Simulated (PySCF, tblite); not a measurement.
**C3H7AlCl2: geometry, infrared bands and NMR shifts**

What infrared bands and NMR shifts should C3H7AlCl2 (`C[CH](C)[Al]([Cl])[Cl]`) show?

The runs use tblite 0.8.0 and PySCF 2.14.0, with density-fitted response routines of our own; the level of theory stands in each step. All values are computed, except where a source is named. Atoms are numbered from 0 throughout.

**1. The starting structure**

13 atoms, charge 0, multiplicity 1; geometry from: force field or distance geometry start.

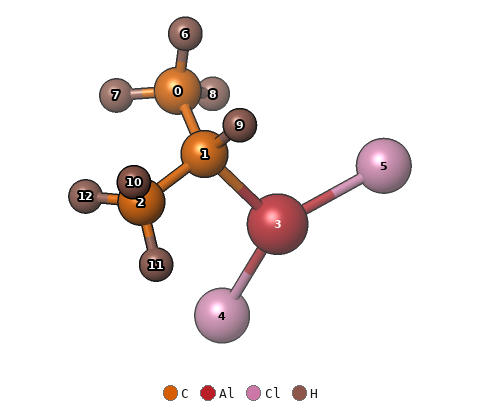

As it starts; carbon orange, aluminium red, chlorine pink, hydrogen brown, atoms numbered; sticks join atoms by distance.

**2. Relaxing the molecule with GFN2-xTB**

Job settings and geometry (Å):

```
{"job": {"kind": "relax", "xc": "GFN2-xTB", "basis": "xTB"}, "charge": 0, "multiplicity": 1}
C     -0.302200    -1.153400     0.740200
C     -0.257500    -0.173500    -0.410400
C     -1.089400     1.042000    -0.220300
Al     1.639800     0.402300    -0.714900
Cl     2.365700     2.042900     0.604100
Cl     3.019800    -1.258600    -1.249600
H     -0.884200    -2.051500     0.422900
H     -0.773300    -0.755300     1.657400
H      0.745300    -1.428300     1.013100
H     -0.542500    -0.746800    -1.316600
H     -2.005200     0.906600    -0.866100
H     -0.538400     1.961500    -0.526100
H     -1.382200     1.212600     0.848700
```

On the command line:

```bash
$ OMP_NUM_THREADS=1 python probes_run.py task.json out
```

One launch serves the whole session: the jobs run in the order shown.

What it wrote:

```text
step      E/eV     max force
  0    -550.91160    2.726
  1    -551.23920    2.154
  2    -551.55290    1.478
  3    -551.63182    0.972
  4    -551.68450    0.765
  5    -551.70618    0.547
  6    -551.73694    0.583
  7    -551.75032    0.336
  8    -551.75888    0.237
  9    -551.76317    0.183
 10    -551.76815    0.191
 11    -551.77320    0.265
 12    -551.77973    0.262
 13    -551.78793    0.270
 14    -551.79832    0.313
 15    -551.81090    0.316
 16    -551.82607    0.378
 17    -551.84393    0.370
 18    -551.86305    0.332
 19    -551.87704    0.309
 20    -551.88731    0.273
 21    -551.89842    0.244
 22    -551.90773    0.278
 23    -551.91711    0.298
 24    -551.92698    0.245
 25    -551.93617    0.283
 26    -551.94417    0.231
 27    -551.95008    0.206
 28    -551.95685    0.220
 29    -551.96522    0.259
 30    -551.97507    0.295
 31    -551.98233    0.206
 32    -551.98778    0.195
 33    -551.99123    0.172
 34    -551.99597    0.171
 35    -552.00012    0.174
 36    -552.00383    0.145
 37    -552.00598    0.122
 38    -552.00781    0.139
 39    -552.01053    0.150
 40    -552.01514    0.209
 41    -552.02107    0.205
 42    -552.02639    0.176
 43    -552.03083    0.189
 44    -552.03501    0.196
 45    -552.03829    0.303
 46    -552.04247    0.175
 47    -552.04629    0.152
 48    -552.04821    0.136
 49    -552.05065    0.172
 50    -552.05251    0.130
 51    -552.05394    0.116
 52    -552.05489    0.107
 53    -552.05618    0.161
 54    -552.05800    0.182
 55    -552.05954    0.122
 56    -552.06031    0.057
 57    -552.06076    0.063
 58    -552.06121    0.072
 59    -552.06173    0.073
 60    -552.06216    0.053
 61    -552.06239    0.031
 62    -552.06251    0.031
 63    -552.06265    0.033
 64    -552.06283    0.038
 65    -552.06305    0.040
 66    -552.06324    0.028
 67    -552.06339    0.030
 68    -552.06352    0.027
 69    -552.06365    0.032
 70    -552.06376    0.027
 71    -552.06386    0.021
 72    -552.06395    0.024
 73    -552.06405    0.030
 74    -552.06417    0.040
 75    -552.06433    0.039
 76    -552.06450    0.039
 77    -552.06467    0.033
 78    -552.06480    0.032
 79    -552.06496    0.032
 80    -552.06517    0.036
 81    -552.06546    0.052
 82    -552.06576    0.061
 83    -552.06602    0.054
 84    -552.06628    0.038
 85    -552.06651    0.042
 86    -552.06664    0.025
 87    -552.06670    0.014
 88    -552.06673    0.014
 89    -552.06676    0.018
 90    -552.06682    0.024
 91    -552.06690    0.020
 92    -552.06698    0.022
 93    -552.06707    0.026
 94    -552.06720    0.031
 95    -552.06744    0.049
 96    -552.06793    0.070
 97    -552.06877    0.081
 98    -552.06995    0.079
 99    -552.07146    0.077
100    -552.07282    0.085
101    -552.06898    0.334
102    -552.07420    0.074
103    -552.07490    0.069
104    -552.07584    0.152
105    -552.07668    0.043
106    -552.07718    0.050
107    -552.07777    0.068
108    -552.07804    0.052
109    -552.07831    0.033
110    -552.07848    0.028
111    -552.07856    0.025
112    -552.07863    0.023
113    -552.07871    0.029
114    -552.07881    0.030
115    -552.07892    0.025
116    -552.07902    0.019
117    -552.07914    0.021
118    -552.07921    0.022
119    -552.07926    0.025
120    -552.07931    0.017
121    -552.07936    0.013
122    -552.07942    0.009
```

Step by step: (not every step is listed)

| step | energy from step 0 (eV) | largest force (eV/Å) |
| --- | --- | --- |
| 0 | 0.0000 | 2.7255 |
| 1 | -0.3276 | 2.1543 |
| 2 | -0.6413 | 1.4784 |
| 3 | -0.7202 | 0.9721 |
| 4 | -0.7729 | 0.7649 |
| 5 | -0.7946 | 0.5474 |
| 6 | -0.8253 | 0.5828 |
| 7 | -0.8387 | 0.3361 |
| 8 | -0.8473 | 0.2374 |
| 18 | -0.9515 | 0.3321 |
| 28 | -1.0453 | 0.2197 |
| 38 | -1.0962 | 0.1394 |
| 48 | -1.1366 | 0.1359 |
| 58 | -1.1496 | 0.0717 |
| 68 | -1.1519 | 0.0269 |
| 78 | -1.1532 | 0.0320 |
| 88 | -1.1551 | 0.0136 |
| 98 | -1.1583 | 0.0795 |
| 108 | -1.1664 | 0.0518 |
| 117 | -1.1675 | 0.0207 |
| 118 | -1.1676 | 0.0225 |
| 119 | -1.1677 | 0.0250 |
| 120 | -1.1677 | 0.0168 |
| 121 | -1.1678 | 0.0128 |
| 122 | -1.1678 | 0.0095 |

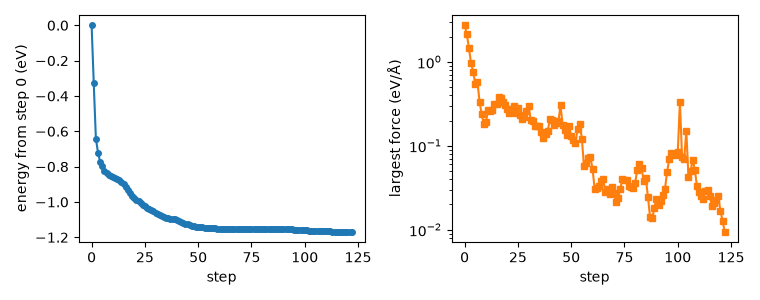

Energy and largest force along the relaxation.

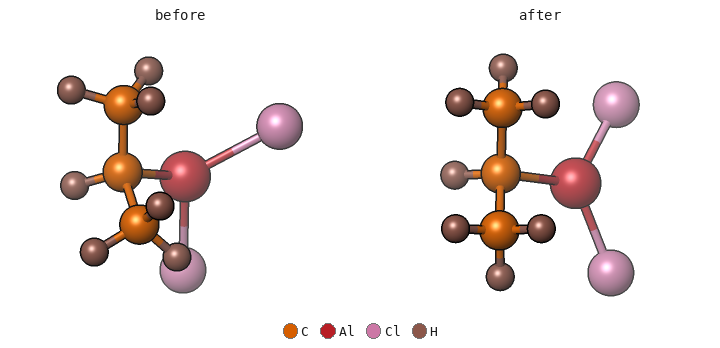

Before and after, at one scale.

Distances of close pairs at the start and the end, largest changes first:

```csv
bond,before (Å),after (Å),change (Å)
Al3–Cl4,2.227,2.036,-0.190
Al3–Cl5,2.225,2.037,-0.188
C1–C2,1.485,1.534,+0.049
C2–H10,1.129,1.091,-0.038
C2–H12,1.121,1.089,-0.032
C0–H8,1.117,1.089,-0.027
C0–H6,1.116,1.090,-0.026
C2–H11,1.115,1.089,-0.026
```

The next job starts from the end point, and lists it.

**3. Infrared spectrum with GFN2-xTB**

Job settings and geometry (Å):

```
{"job": {"kind": "ir", "xc": "GFN2-xTB", "basis": "xTB"}, "charge": 0, "multiplicity": 1}
C     -0.409465    -1.332840     0.522781
C     -0.153293    -0.130637    -0.395335
C     -1.083930     1.041220    -0.057458
Al     1.799330     0.412716    -0.343130
Cl     2.382297     2.319881    -0.754309
Cl     3.240101    -0.961022     0.088050
H     -1.424836    -1.708021     0.393270
H     -0.279770    -1.055369     1.567785
H      0.285699    -2.141419     0.299704
H     -0.405773    -0.450413    -1.418768
H     -2.127815     0.746003    -0.169745
H     -0.893874     1.885607    -0.718668
H     -0.933061     1.374781     0.968096
```

What it wrote:

```text
mode    cm-1     km/mol
  1      22.3      0.00
  2      82.0      1.26
  3     111.7      3.86
  4     131.5      5.33
  5     209.8      6.69
  6     213.9      9.32
  7     227.0      2.45
  8     253.8      6.84
  9     368.5      7.05
 10     414.1     10.87
 11     594.6     84.90
 12     606.6    139.42
 13     907.9     10.56
 14     930.3      5.36
 15     983.7      1.82
 16     992.2     11.94
 17    1112.0      0.47
 18    1155.1      9.00
 19    1225.0     15.48
 20    1289.2      0.13
 21    1401.7      3.15
 22    1413.6      1.27
 23    1487.7      0.17
 24    1495.1      5.09
 25    1497.1      8.14
 26    1499.6      3.67
 27    2838.7     23.72
 28    2990.6     19.99
 29    2995.7     99.14
 30    3007.2     18.13
 31    3010.4     33.18
 32    3015.5     24.92
 33    3016.0     19.51
```

The strongest bands and the atoms that carry them (share of the mass-weighted mode):

```csv
cm⁻¹,km/mol,atoms
595,84.9,"Al3 53 %, C1 18 %"
607,139.4,"Al3 67 %, Cl4 18 %, Cl5 14 %"
2839,23.7,H9 93 %
2991,20.0,"H10 77 %, H6 11 %"
2996,99.1,"H6 75 %, H10 12 %"
3010,33.2,"H11 40 %, H8 26 %, H12 26 %"
3016,24.9,"H7 65 %, H8 20 %"
3016,19.5,"H12 51 %, H11 40 %"
```

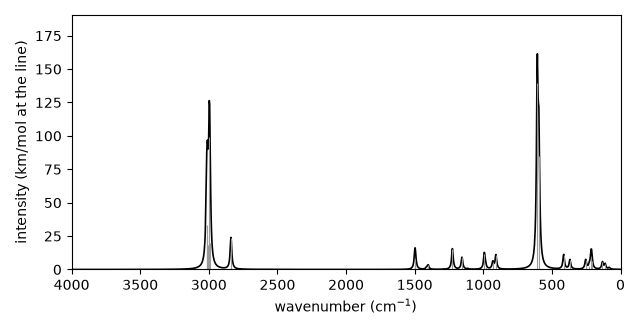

The infrared spectrum from these modes, unscaled. Lines are broadened to a width of 14 cm⁻¹ (Lorentzian).

**4. Shielding tensors: PBE0/pcSseg-1**

Settings changed since step 3:

```diff
@@ -1,2 +1,2 @@
-{"job": {"kind": "ir", "xc": "GFN2-xTB", "basis": "xTB"}, "charge": 0, "multiplicity": 1}
+{"job": {"kind": "nmr", "xc": "PBE0", "basis": "pcSseg-1"}, "charge": 0, "multiplicity": 1}
 C     -0.409465    -1.332840     0.522781
```

With the program's defaults for keys left out, this is: GIAO PBE0/pcSseg-1 NMR shielding, non-relativistic, gas phase.

What it wrote:

```text
coarse grid: 12472 points
cycle   1  E = -1280.7864751578  dE =  3.834e-01  |g| = 4.700e-01  |ddm| = 3.161e+00
cycle   2  E = -1280.7715097058  dE =  1.497e-02  |g| = 5.502e-01  |ddm| = 1.019e+00
cycle   3  E = -1280.8492069736  dE = -7.770e-02  |g| = 4.609e-02  |ddm| = 5.533e-01
cycle   4  E = -1280.8496110841  dE = -4.041e-04  |g| = 2.502e-02  |ddm| = 6.919e-02
cycle   5  E = -1280.8497533639  dE = -1.423e-04  |g| = 4.614e-03  |ddm| = 2.573e-02
cycle   6  E = -1280.8497585722  dE = -5.208e-06  |g| = 1.418e-03  |ddm| = 6.375e-03
final grid: 106616 points
cycle   7  E = -1280.8814110134  dE = -3.175e-05  |g| = 7.945e-03  |ddm| = 2.012e-02
cycle   8  E = -1280.8814052898  dE =  5.724e-06  |g| = 8.855e-03  |ddm| = 1.359e-02
cycle   9  E = -1280.8814250295  dE = -1.974e-05  |g| = 9.375e-04  |ddm| = 7.915e-03
cycle  10  E = -1280.8814252078  dE = -1.783e-07  |g| = 2.428e-04  |ddm| = 1.026e-03
cycle  11  E = -1280.8814252222  dE = -1.441e-08  |g| = 4.072e-05  |ddm| = 2.366e-04
cycle  12  E = -1280.8814252226  dE = -3.970e-10  |g| = 8.750e-06  |ddm| = 5.352e-05
converged SCF energy = -1280.8814252226

GIAO shielding tensors (ppm)
atom      isotropic    diamagn.    paramagn.     s11        s22        s33       span
  0 C      165.109     247.195     -82.086    151.732    159.710    183.885     32.153
  1 C      163.382     248.798     -85.416    154.485    159.271    176.389     21.904
  2 C      165.247     246.960     -81.713    151.911    159.654    184.176     32.265
  3 Al     368.756     796.020    -427.264    337.288    347.257    421.722     84.434
  4 Cl     906.906    1148.948    -242.043    751.624    943.837   1025.256    273.632
  5 Cl     907.001    1148.986    -241.985    750.783    947.173   1023.047    272.264
  6 H       30.373      29.925       0.448     25.976     27.706     37.437     11.461
  7 H       30.833      30.749       0.084     27.456     28.911     36.131      8.675
  8 H       30.044      30.279      -0.235     24.537     29.995     35.600     11.063
  9 H       30.583      31.601      -1.018     27.331     28.931     35.487      8.156
 10 H       30.392      29.874       0.518     26.012     27.752     37.412     11.401
 11 H       30.080      30.126      -0.047     24.766     29.641     35.832     11.066
 12 H       30.801      30.674       0.127     27.241     29.037     36.125      8.884
```

It took 14 s on 1 thread of Intel Xeon 6975P-C, shared host; peak memory 0.79 GiB.

Shifts follow as δ = σ(reference) − σ, with reference shieldings (ppm) from runs at the same level and on the same kind of geometry: 1H TMS 31.72, 13C TMS 186.9, 27Al AlH4- 490.0, 35Cl HCl 950. The references are single molecules in the gas phase. Shifts against hydride references such as AlH4− lie on their own scale. Atoms listed in one row are averaged.

```csv
atoms,environment,σ (ppm),δ (ppm)
C1,sp3 CH bonded to Al,163.4,23.5
"C0, C2",methyl carbon,165.2,21.7
"H6, H7, H8, H10, H11, H12",hydrogen on a methyl carbon,30.42,1.30
H9,hydrogen on an sp3 CH bonded to Al,30.58,1.13
Al3,"aluminium bonded to C, 2 Cl",368.8,121.2
"Cl4, Cl5",chlorine bonded to Al,907,43
```

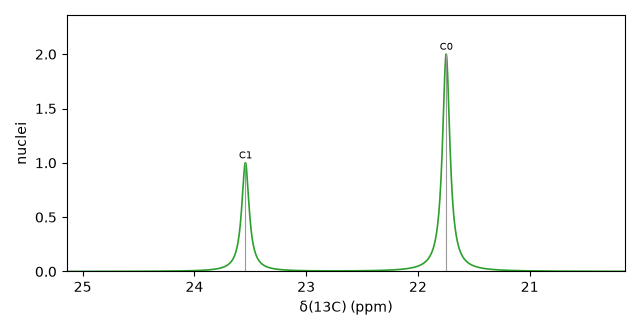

13C lines at the computed shifts, without couplings. Lines are broadened to a width of 0.08 ppm (Lorentzian).

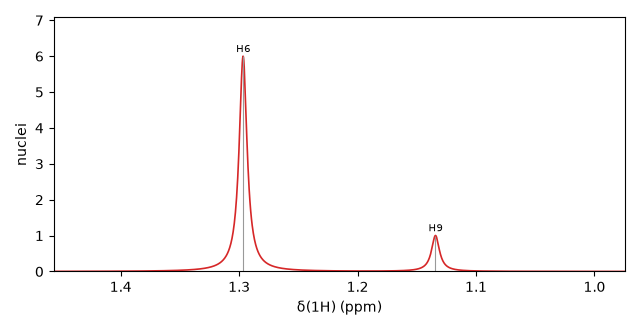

1H lines at the computed shifts, without couplings. Lines are broadened to a width of 0.01 ppm (Lorentzian).

The run also stored atomic charges by several schemes (e):

```
   atoms  Mulliken    IAO  Hirshfeld  ESP fit
  C0, C2     -0.23  -0.41      -0.12    -0.35
      C1     -0.66  -0.42      -0.15     0.23
     Al3      0.94   0.94       0.51     0.61
Cl4, Cl5     -0.33  -0.33      -0.18    -0.27
```

Mulliken charges:

C0 -0.23; C1 -0.66; C2 -0.23; Al3 0.94; Cl4 -0.33; Cl5 -0.33; H6 0.12; H7 0.11; H8 0.13; H9 0.15; H10 0.11; H11 0.13; H12 0.11

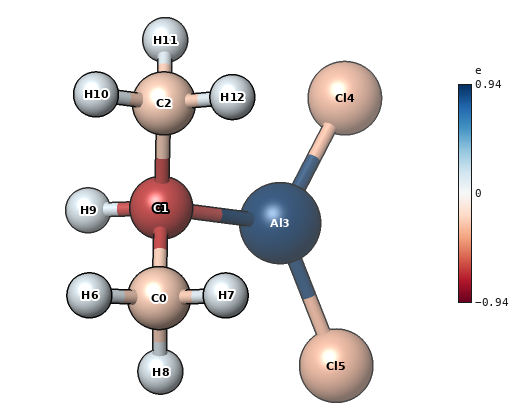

Mulliken charges, as colours on the atoms.

Mayer bond orders: C0–C1 1.01, C1–C2 1.02, C1–Al3 0.87, Al3–Cl4 1.04, Al3–Cl5 1.03.

**5. What came out**

| quantity | value |
| --- | --- |
| strongest single infrared mode (GFN2-xTB) | 607 cm⁻¹, 139 km/mol |
| zero-point energy (GFN2-xTB) | 59.3 kcal/mol |
| 13C shifts against TMS (PBE0/pcSseg-1, means over atoms taken as alike) | 23.5, 21.7 ppm |
| 1H shifts against TMS (PBE0/pcSseg-1, means over atoms taken as alike) | 1.30, 1.13 ppm |
| 27Al shifts against AlH4- (PBE0/pcSseg-1) | 121.2 ppm |
| 35Cl shifts against HCl (PBE0/pcSseg-1, means over atoms taken as alike) | 43 ppm |

Over 122 steps the energy fell by 1.168 eV; of the close pairs, Al3–Cl4 changed most, 2.227 to 2.036 Å. No mode is imaginary among the 33: a minimum at this level. The strongest single mode, at 607 cm⁻¹, moves mainly Al3. Unscaled tight-binding wavenumbers are off by several per cent, some by more. Its intensities can rank the bands wrongly. At PBE0/pcSseg-1: Shielding is most anisotropic at Cl4, Cl5 (span 273 ppm, paramagnetic term -242 ppm).
